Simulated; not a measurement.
# Which axis? Three views of PN

PN, orthorhombic, space group Imm2 (No. 44); a = 2.619 Å, b = 5.300 Å and c = 4.440 Å. This is the relaxed structure, by PBEsol.

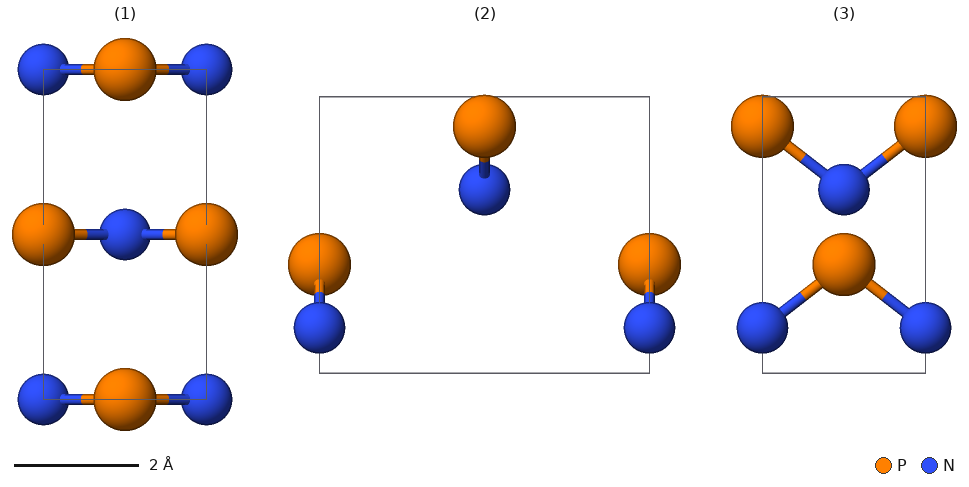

**Panel (1) looks down which axis?** Down c: its outline is spanned by a and b (2.62 by 5.30 Å), which the scale bar confirms.

**Panel (2) looks down which axis?** Down a: its outline is spanned by b and c (5.30 by 4.44 Å), which the scale bar confirms.

**Panel (3) looks down which axis?** Down b: its outline is spanned by a and c (2.62 by 4.44 Å), which the scale bar confirms.

Atoms that lie behind one another merge in such a view: the 9 balls drawn show at 6 places down a, 6 places down b and 9 places down c.

The structure was constructed for the calculation and doesn't come from an experiment.

The run (cell relaxation, PBEsol, PN, 2 atoms, k-mesh 14×14×14, cutoff 420 eV) took 21 s on 4 threads of Arm Neoverse V1, shared host.
